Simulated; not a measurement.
**Relaxing random alloy of the zinc-blende AlAs-InAs line, x = 0.25 (64 atoms)**

How does random alloy of the zinc-blende AlAs-InAs line, x = 0.25 (64 atoms) relax, and what do bonds, charges and levels look like afterwards?

Calculated with an electronic-structure code; Kohn-Sham DFT, PBE, PAW (set soft_2), plane waves.

## 1. The starting structure

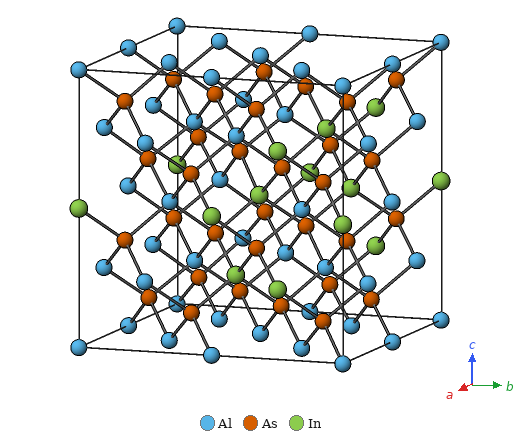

The starting structure, seen slightly off an axis (aluminium blue, arsenic orange, indium green). Bonds to atoms that aren't drawn are left out. Some periodic images of atoms are drawn too.

The cell holds 64 atoms: 24 Al, 32 As and 8 In. Its edges and angles: a = 11.690 Å, b = 11.690 Å, c = 11.690 Å, α = 90.0°, β = 90.0°, γ = 90.0°. It derives from AlAs (zinc-blende AlAs-InAs) and InAs, repeated 2×2×2. Zinc-blende AlAs-InAs: 64 atoms, 8 of 32 Al sites given to In at random, cell and internal coordinates interpolated linearly between the end members (Vegard's rule); not relaxed, displaced by a Gaussian of 0.02 Å. Lattice constants are starting values near those of PBE.

What the set-up can't give: The host structure and its lattice constant were typed by rule, without a check against the phase diagram.

## 2. Single point at the start

A single point comes first, to see the forces before anything moves.

Contents of input.yaml:

```yaml
crystal:
  lattice:
    - [11.69, 0.0, 0.0]
    - [0.0, 11.69, 0.0]
    - [0.0, 0.0, 11.69]
  atoms:
    - { symbol: Al, position: [0.00278, 0.99895, 0.9991] }
    - { symbol: As, position: [0.12316, 0.12648, 0.12106] }
    - { symbol: Al, position: [0.00299, 0.2487, 0.25055] }
    - { symbol: As, position: [0.12457, 0.3775, 0.37148] }
    - { symbol: Al, position: [0.24945, 0.99934, 0.25194] }
    - { symbol: As, position: [0.37312, 0.1247, 0.3735] }
    - { symbol: Al, position: [0.25007, 0.251, 0.99812] }
    - { symbol: As, position: [0.37696, 0.37654, 0.12586] }
    - { symbol: In, position: [0.00154, 0.99883, 0.49979] }
    - { symbol: As, position: [0.1234, 0.12454, 0.62591] }
    - { symbol: Al, position: [0.99882, 0.24932, 0.74882] }
    - { symbol: As, position: [0.12355, 0.37385, 0.87498] }
    - { symbol: Al, position: [0.24809, 0.0004, 0.75284] }
    - { symbol: As, position: [0.37627, 0.12467, 0.87348] }
    - { symbol: Al, position: [0.24872, 0.2529, 0.50009] }
    - { symbol: As, position: [0.37391, 0.37533, 0.62859] }
    - { symbol: Al, position: [0.00021, 0.50106, 0.00051] }
    - { symbol: As, position: [0.1244, 0.62305, 0.1244] }
    - { symbol: In, position: [0.99964, 0.751, 0.25144] }
    - { symbol: As, position: [0.12659, 0.87549, 0.37651] }
    - { symbol: Al, position: [0.24871, 0.50214, 0.25088] }
    - { symbol: As, position: [0.37449, 0.62584, 0.37487] }
    - { symbol: Al, position: [0.25194, 0.7526, 0.00374] }
    - { symbol: As, position: [0.37261, 0.87253, 0.12414] }
    - { symbol: In, position: [0.00027, 0.5015, 0.50054] }
    - { symbol: As, position: [0.12154, 0.62448, 0.62642] }
    - { symbol: In, position: [0.00039, 0.7513, 0.74962] }
    - { symbol: As, position: [0.12466, 0.87532, 0.8757] }
    - { symbol: Al, position: [0.25034, 0.5002, 0.74885] }
    - { symbol: As, position: [0.37565, 0.62521, 0.87693] }
    - { symbol: In, position: [0.25205, 0.75032, 0.49936] }
    - { symbol: As, position: [0.37391, 0.87572, 0.62513] }
    - { symbol: Al, position: [0.49941, 7.0e-05, 0.99894] }
    - { symbol: As, position: [0.62619, 0.12424, 0.12709] }
    - { symbol: Al, position: [0.50069, 0.25102, 0.24813] }
    - { symbol: As, position: [0.62529, 0.37627, 0.37337] }
    - { symbol: Al, position: [0.74954, 6.0e-05, 0.24765] }
    - { symbol: As, position: [0.87554, 0.12645, 0.37353] }
    - { symbol: Al, position: [0.7506, 0.24775, 0.99993] }
    - { symbol: As, position: [0.87224, 0.37692, 0.1257] }
    - { symbol: Al, position: [0.49996, 0.99867, 0.50218] }
    - { symbol: As, position: [0.62837, 0.12182, 0.62711] }
    - { symbol: Al, position: [0.50278, 0.25058, 0.74795] }
    - { symbol: As, position: [0.62648, 0.37469, 0.87397] }
    - { symbol: Al, position: [0.7479, 0.00094, 0.75136] }
    - { symbol: As, position: [0.87393, 0.12589, 0.87304] }
    - { symbol: Al, position: [0.75137, 0.25008, 0.49968] }
    - { symbol: As, position: [0.87483, 0.37649, 0.62628] }
    - { symbol: Al, position: [0.50091, 0.50024, 0.00013] }
    - { symbol: As, position: [0.62606, 0.6254, 0.12617] }
    - { symbol: Al, position: [0.49947, 0.74583, 0.25178] }
    - { symbol: As, position: [0.62874, 0.87576, 0.37483] }
    - { symbol: In, position: [0.74977, 0.4998, 0.25003] }
    - { symbol: As, position: [0.87308, 0.62412, 0.37329] }
    - { symbol: Al, position: [0.75043, 0.74949, 0.00085] }
    - { symbol: As, position: [0.8747, 0.87669, 0.12537] }
    - { symbol: In, position: [0.50375, 0.49676, 0.49889] }
    - { symbol: As, position: [0.62654, 0.62933, 0.62457] }
    - { symbol: In, position: [0.50007, 0.74961, 0.75228] }
    - { symbol: As, position: [0.62451, 0.87616, 0.87445] }
    - { symbol: Al, position: [0.74782, 0.50054, 0.75086] }
    - { symbol: As, position: [0.87721, 0.62481, 0.87394] }
    - { symbol: Al, position: [0.75096, 0.75041, 0.50048] }
    - { symbol: As, position: [0.87487, 0.87699, 0.62563] }
kpoints:
  mp_grid: { grid: [2, 2, 2] }
hamiltonian:
  xc: pbe
scf:
  occupations: { method: fermi_dirac, width: 0.1 }
output:
  forces: true
```

Run with:

```sh
> dft run input.yaml --threads 6 --pin off --max-ram 102400MiB --backend cuda --events-out ev --progress --plain --runs-dir out
```

Numbers of over 12 decimals in the logs are rounded to 6 here.

The program printed:

```text
Engine: dft, x86_64-unknown-linux-gnu
Pseudopotentials: kind: paw
Pseudopotential: Al, paw, valence charge 3, recommended cutoff 420 eV (normal), Al.paw
Pseudopotential: As, paw, valence charge 15, recommended cutoff 420 eV (normal), As.paw
Pseudopotential: In, paw, valence charge 13, recommended cutoff 420 eV (normal), In.paw
[... 5 lines on functional and potentials left out ...]
concurrent solve slots: 4 of 6 are kept, ahead of what memory takes: no pass of the eigensolver takes more rounds on 4
device memory: the entry about to start is reckoned to put 17.7 GiB on a device that reports 78.6 GiB free
GPU FFT provider: cuFFT
GPU libraries: cuBLAS 13.8.2, cuFFT 12.4.0, cuSOLVER 12.3.4
Crystal: 64 atoms, lattice volume = 1597.510 Å³
Basis set: ecut = 420 eV, 31343 PW (Γ), exchange–correlation on 160×160×160 points (8 copies of the dense FFT grid, shifted against one another)
Bands: 392, of which v1, the nominal top of the filled ones, is band 328 counted from 1 (327 counted from 0)
Symmetry: 1 space group operations
Space group: P1 (ITA 1), of the structure as read, at distance tolerance 1.2e-4 Å
k-points: 8
[... 7 lines on functional and potentials left out ...]
Initial density: superposition of atomic densities (neutral atoms: chi_scale 0, normalization atom), corrected by the library's trained network
Initial wavefunctions: pseudopotential atomic-orbital guess
GPU buffer pool allocated for 512000 grid points (all kernels)
GPU transforms: local potential and band sums: pruned to the plane-wave sphere, on 80×80×80
Functional: x = pbe(κ = 0.804, μ = 0.219515), c = pbe(β = 0.066725)
SCF iter   1: F=—  HF=-213103.077618 eV  |F-HF|=—  |Δ(HF+E_count)|=         —  Δρ=2.02e-3  dr2=1.41e-1  ethr=1.77e-3  ⟨swp⟩=6.5  Hψ=12242  notcnv=0  defer=2
preconditioner: auto → Resta (q_TF=auto, 2.352 Å⁻¹)  ε∞=3.7  [insulator: Δε(μ)=1.023 eV  Ē_g=10.367 eV  σ=0.100 eV  W_gap=0.99  n_scr=364 (ndim 8)  ℏωp=17.0 eV  f_vac=0.028  D(μ)=0.06/eV (n_scr^D=0)  ε∞_Penn≈3.7]
SCF iter   2: F=—  HF=-213103.041296 eV  |F-HF|=—  |Δ(HF+E_count)|=   3.63e-2  Δρ=9.65e-4  dr2=3.09e-2  ethr=2.14e-5  ⟨swp⟩=2.0  Hψ=3803  notcnv=0  defer=9
SCF iter   3: F=—  HF=-213103.037674 eV  |F-HF|=—  |Δ(HF+E_count)|=   3.62e-3  Δρ=2.62e-4  dr2=1.99e-3  ethr=4.72e-6  ⟨swp⟩=2.0  Hψ=3988  notcnv=0  defer=7
automatic band count: iteration 3 solves 390 bands in place of 392: the levels show a gap, and the empty bands left out lie too high to hold charge; the band table lists the bands solved (type scf.n_extra_bands for more)
SCF iter   4: F=—  HF=-213103.039551 eV  |F-HF|=—  |Δ(HF+E_count)|=   1.88e-3  Δρ=1.07e-4  dr2=4.33e-4  ethr=3.03e-7  ⟨swp⟩=2.0  Hψ=5612  notcnv=0  defer=7
SCF iter   5: F=—  HF=-213103.036909 eV  |F-HF|=—  |Δ(HF+E_count)|=   2.64e-3  Δρ=4.84e-5  dr2=5.58e-5  ethr=6.60e-8  ⟨swp⟩=2.0  Hψ=5612  notcnv=0  defer=7
SCF iter   6: F=—  HF=-213103.040679 eV  |F-HF|=—  |Δ(HF+E_count)|=   3.77e-3  Δρ=1.26e-5  dr2=3.23e-6  ethr=8.50e-9  ⟨swp⟩=2.0  Hψ=4016  notcnv=0  defer=7
SCF iter   7: F=—  HF=-213103.040685 eV  |F-HF|=—  |Δ(HF+E_count)|=   5.58e-6  Δρ=4.40e-6  dr2=6.83e-7  ethr=4.92e-10  ⟨swp⟩=2.0  Hψ=5616  notcnv=0  defer=7
SCF iter   8: F=-213103.040685 eV  HF=-213103.040685 eV  |F-HF|=4.23e-8  |Δ(HF+E_count)|=   3.73e-7  Δρ=1.18e-6  dr2=2.27e-8  ethr=1.52e-11  ⟨swp⟩=2.0  Hψ=11392  notcnv=0
SCF 1 converged in 8 iterations: F = -213103.040685 eV  dr2 = 2.27e-8
  greatest PAW one-centre occupation: 0.999 electrons in one spin orbital (limit 2), on the As atom at site 25 (counted from 0), in its partial waves of l = 2
SCF converged after 8 iterations
Free energy (F): -213103.040685 eV
Harris-Foulkes:  -213103.040685 eV  (|F-HF|=4.23e-8)
Internal energy: -213103.036687 eV  (E = F + TS)
E sigma→0 (E₀):  -213103.038686 eV
Entropy (-TS):   -0.003998 eV (-0.062 meV/atom)
Fermi energy:    6.962084 eV
--- Per-component energies (eV) ---
  E_band       = -9212.984262
  E_kinetic    = 5783.368037
  E_local      = -83023.525466  (includes V_loc(G=0)·N_el)
  E_nonlocal   = -18269.825885
  E_hartree    = 42713.141767
  E_xc         = -5198.291855
  E_vxc        = -4010.533715  (∫ρ·V_xc dr)
  E_paw        = -103198.513672  (= ΣΔE_a)
  E_vpaw       = 4881.248866  (= ΣTr[D̂ρ^β])
  E_aug_tail   = 0.000427  (compensation charges beyond the density's cutoff)
  E_ewald      = -51909.390040
  E_smearing   = -0.003998  (= −TS)
  E_closure    = 0.000000  (closes the sum)
  Σ components = -213103.040685   (vs F -213103.040685, Δ=0.00e0)
--- Forces (eV/Å), atoms counted from 1 ---
  atom   1  Al    -0.42182486     0.18795716    -0.04189094
  atom   2  As     0.33587209    -0.16566835     0.33135953
  atom   3  Al    -0.35046130     0.18677140    -0.29313819
  atom   4  As     0.77368002    -0.83505684    -0.38207177
  atom   5  Al    -0.10639205     0.10106372    -0.36763933
  atom   6  As     0.25391209     0.14799199     0.24364414
  atom   7  Al     0.15088620     0.00871420     0.06574575
  atom   8  As    -0.23210293    -0.02855563    -0.09523610
  atom   9  In    -0.31059495     0.28278393    -0.09074924
  atom  10  As     0.94416137     0.91936854     0.72242287
  atom  11  Al     0.00220566     0.08120820     0.07809492
  atom  12  As     0.06627068     0.16309733    -0.10336611
  atom  13  Al     0.15362871     0.07507339    -0.20325580
  atom  14  As    -0.01190515     0.14758036     0.06840613
[...]
atom  63  Al     0.16235824     0.08499613    -0.06312149
  atom  64  As    -1.61223531    -0.09147226     0.01242317
  max |Σ_I F_I| component: 4.27e-6 eV/Å
```

Wall time 8.5 s (1 × NVIDIA H100 80GB HBM3 with 6 threads of AMD EPYC 7R13 (Zen 3), shared host); peak memory 1.4 GiB.

That memory is the host's; the program planned up to 17.7 GiB on the GPU.

Numbers from this run:

| Item | Value |
| --- | --- |
| free energy | -213103.0407 eV |
| free energy per atom | -3329.7350 eV/atom |
| SCF cycles | 8 |
| r.m.s. force component | 0.511 eV/Å |
| longest force | 2.072 eV/Å |
| Fermi energy | 6.962 eV |

The r.m.s. force component of 0.51 eV/Å sets the starting point.

Length of the force by element:

```csv
element,coordination,atoms,mean length of the force (eV/Å),spread,least,most
Al,all,24,0.278,0.142,0.056,0.638
As,all,32,1.07,0.552,0.163,2.07
In,all,8,0.362,0.180,0.131,0.726
```

## 3. Cell and atoms relaxed

The cell is relaxed with the atoms, since the starting lattice needn't suit this functional.

Changes to input.yaml since step 2:

```diff
@@ -15 +15,5 @@
   forces: true
+relax:
+  f_tol: 0.04
+  max_steps: 150
+  cell: {}
```

The program printed:

```text
[...]
GPU FFT provider: cuFFT
GPU libraries: cuBLAS 13.8.2, cuFFT 12.4.0, cuSOLVER 12.3.4
Crystal: 64 atoms, lattice volume = 1597.510 Å³
Basis set: ecut = 420 eV, 31343 PW (Γ), exchange–correlation on 160×160×160 points (8 copies of the dense FFT grid, shifted against one another)
Bands: 394, of which v1, the nominal top of the filled ones, is band 328 counted from 1 (327 counted from 0)
Symmetry: 1 space group operations
[...]
k-points: 8
[...]
GPU buffer pool allocated for 512000 grid points (all kernels)
[...]
SCF iter   1: F=—  HF=-213103.077525 eV  |F-HF|=—  |Δ(HF+E_count)|=         —  Δρ=2.02e-3  dr2=1.41e-1  ethr=1.77e-3  ⟨swp⟩=6.1  Hψ=12468  notcnv=0
[...]
SCF iter   8: F=-213103.040685 eV  HF=-213103.040685 eV  |F-HF|=4.11e-8  |Δ(HF+E_count)|=   4.00e-7  Δρ=1.18e-6  dr2=2.29e-8  ethr=1.52e-11  ⟨swp⟩=2.0  Hψ=11427  notcnv=0
SCF 1 converged in 8 iterations: F = -213103.040685 eV  dr2 = 2.29e-8
[...]
relax step   1: F+E_penalty+E_count = -213103.04068542 eV  Δ(F+E_penalty+E_count) = +0.000e0 eV  max|allowed force component| = 2.068e0 eV/Å  Δτ_max = 0.0000 Å  P = +0.398 GPa  Ω = 1597.510 Å³  (8 SCF iters, dr2 threshold 1.00e-7 eV, accepted)
[...]
relax step   2: F+E_penalty+E_count = -213105.62119003 eV  Δ(F+E_penalty+E_count) = -2.581e0 eV  max|allowed force component| = 1.660e-1 eV/Å  Δτ_max = 0.1949 Å  P = -0.522 GPa  Ω = 1604.670 Å³  energy of the carried Pulay correction = -1.316e-3 eV  (7 SCF iters, dr2 threshold 6.40e-6 eV, accepted)
[...]
relax step   3: F+E_penalty+E_count = -213105.70833183 eV  Δ(F+E_penalty+E_count) = -8.714e-2 eV  max|allowed force component| = 3.212e-2 eV/Å  Δτ_max = 0.0394 Å  P = -0.034 GPa  Ω = 1591.414 Å³  energy of the carried Pulay correction = +1.125e-3 eV  (6 SCF iters, dr2 threshold 1.72e-6 eV, accepted)
[...]
relax step   4: F+E_penalty+E_count = -213105.70985540 eV  Δ(F+E_penalty+E_count) = -1.524e-3 eV  max|allowed force component| = 5.554e-3 eV/Å  Δτ_max = 0.0062 Å  P = +0.002 GPa  Ω = 1590.501 Å³  energy of the carried Pulay correction = +1.294e-3 eV  (7 SCF iters, dr2 threshold 1.21e-8 eV, accepted)
[...]
relax step   5: F+E_penalty+E_count = -213105.70813358 eV  Δ(F+E_penalty+E_count) = +1.722e-3 eV  max|allowed force component| = 5.547e-3 eV/Å  Δτ_max = 0.0000 Å  P = +0.001 GPa  Ω = 1590.501 Å³  stress off target by 1.02e-2 GPa  SCF on the basis re-selected at this cell (its energy is not comparable with the rows above)  (4 SCF iters)
basis re-selected at this cell: Δ(F+E_penalty+E_count) = +1.722e-3 eV, ΔP = -0.001 GPa vs the last step (what re-selecting the basis moved, of the pressure what is left beyond the Pulay correction that the steps carried, after the strain that the cell walked since its last selection, [...]
SCF converged after 4 iterations
Free energy (F): -213105.708134 eV
[...]
Internal energy: -213105.704392 eV  (E = F + TS)
E sigma→0 (E₀):  -213105.706263 eV
Entropy (-TS):   -0.003742 eV (-0.058 meV/atom)
Fermi energy:    7.007951 eV
[...]
--- Forces (eV/Å), atoms counted from 1 ---
  atom   1  Al    -0.00260211     0.00184655     0.00084078
  atom   2  As     0.00088759    -0.00070591     0.00240645
  atom   3  Al    -0.00248096    -0.00181796    -0.00218519
  atom   4  As     0.00086212     0.00120469     0.00145516
  atom   5  Al    -0.00061486     0.00049922    -0.00232015
  atom   6  As     0.00229172    -0.00010438     0.00115656
  atom   7  Al    -0.00115383    -0.00089708    -0.00097005
  atom   8  As     0.00189255    -0.00073420     0.00090514
  atom   9  In    -0.00225755     0.00129585    -0.00139271
  atom  10  As     0.00265173    -0.00089326     0.00006947
  atom  11  Al    -0.00018247    -0.00068740     0.00223313
  atom  12  As     0.00103153     0.00358580    -0.00083334
  atom  13  Al     0.00035166     0.00175043    -0.00039050
  atom  14  As    -0.00002600    -0.00020909     0.00066731
[...]
atom  63  Al    -0.00488284     0.00212602     0.00013934
  atom  64  As     0.00215980    -0.00093624    -0.00113405
  max |Σ_I F_I| component: 4.17e-6 eV/Å
--- Stress (GPa, compression-positive) ---
       -0.000780      -0.000322      -0.001948
       -0.000321       0.002177      -0.008930
       -0.001948      -0.008930       0.000103
  P = ⅓ Tr σ = 0.0005 GPa (0.005 kbar)
--- Band table (eV; the first three rows and the last of 8) ---
[...]
--- Relaxed structure (4 steps of the walk, 4 accepted, 1 SCFs on fresh bases) ---
  F+E_penalty+E_count = -213105.70813358 eV   max|allowed force component| = 5.547e-3 eV/Å   (the final SCF, on the basis selected at the relaxed cell)
  cell:  # Å, volume = 1590.5010 Å³
    - [11.672007, 6.426817241987582e-5, -0.000702175]
    - [6.426817241987582e-5, 11.674250, 0.00102584]
    - [-0.000702175, 0.00102584, 11.672381]
  atoms:
    - { symbol: Al, position: [0.000520528, 1.004058, 0.999882] }
    - { symbol: As, position: [0.126689, 0.125399, 0.123286] }
    - { symbol: Al, position: [0.0025823, 0.248001, 0.245872] }
    - { symbol: As, position: [0.132851, 0.366859, 0.366904] }
[...]
- { symbol: As, position: [0.861779, 0.877655, 0.627012] }
```

Wall time 17 s (1 × NVIDIA H100 80GB HBM3 with 6 threads); peak memory 1.6 GiB.

That memory is the host's; the program planned up to 17.8 GiB on the GPU.

The program notes that the band table was not solved further than the SCF left it.

The steps of the relaxation:

```csv
step,energy less that of the first step (eV),largest force component (eV/Å),pressure (GPa),volume (Å³)
1,0.0000,2.0682,0.40,1597.51
2,-2.5805,0.1660,-0.52,1604.67
3,-2.6676,0.0321,-0.03,1591.41
4,-2.6692,0.0056,0.00,1590.50
5*,-2.6674,0.0055,0.00,1590.50
```

Relaxation steps marked * repeat the geometry before them on a plane-wave basis chosen anew for their cell, so energy and pressure can jump there.

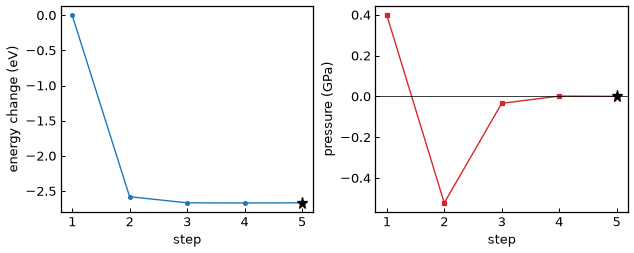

Energy and pressure along the relaxation. Stars mark steps on a basis chosen anew.

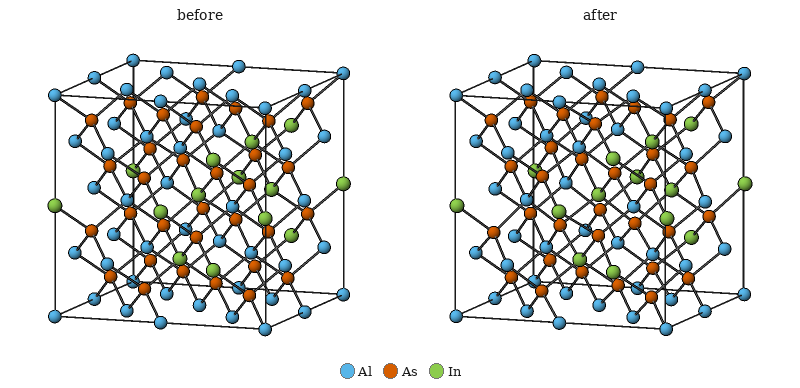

The structure before and after the relaxation, drawn at the same scale. Bonds to atoms that aren't drawn are left out.

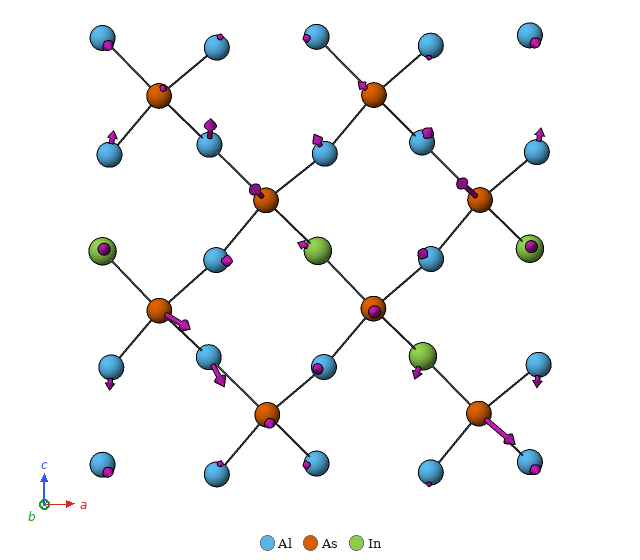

Displacements in the relaxation, exaggerated, measured against the changing cell; the longest in the cell stands for 0.20 Å. Drawn is a slice 5 Å thick, seen along the normal of the ac plane. Bonds to atoms that aren't drawn are left out.

| cell as run | before | after | change |
| --- | --- | --- | --- |
| a (Å) | 11.690 | 11.672 | -0.2 % |
| b (Å) | 11.690 | 11.674 | -0.1 % |
| c (Å) | 11.690 | 11.672 | -0.2 % |
| α (°) | 90.00 | 89.99 | -0.0 % |
| volume (Å³/atom) | 24.96 | 24.85 | -0.4 % |

The atoms that moved most (Å, as changes of fractional coordinates times the final cell):

```
atom      dx      dy      dz  length
As36  -0.009  -0.202   0.004   0.202
As62  -0.114  -0.092   0.137   0.201
As22   0.035  -0.029  -0.190   0.195
As40   0.119  -0.112  -0.099   0.191
As32   0.036   0.184   0.021   0.189
As48  -0.087  -0.136   0.084   0.182
As26   0.142  -0.072   0.081   0.179
As50  -0.105   0.084  -0.115   0.176
```

The relaxation changed the energy by -41.7 meV/atom, and atoms moved by 0.11 Å r.m.s., 0.20 Å at most.

(Continued in part 2 of 3.)

[Logs are printed without paths, hosts, clocks, repeated set-up lines and the standing remarks that a program may print on its own settings, such as how far it seeks lower states.]

[Hosts, paths, dates, database ids (printed as entryN), source tags and the programs' standing remarks are cut or masked in the printed files.]
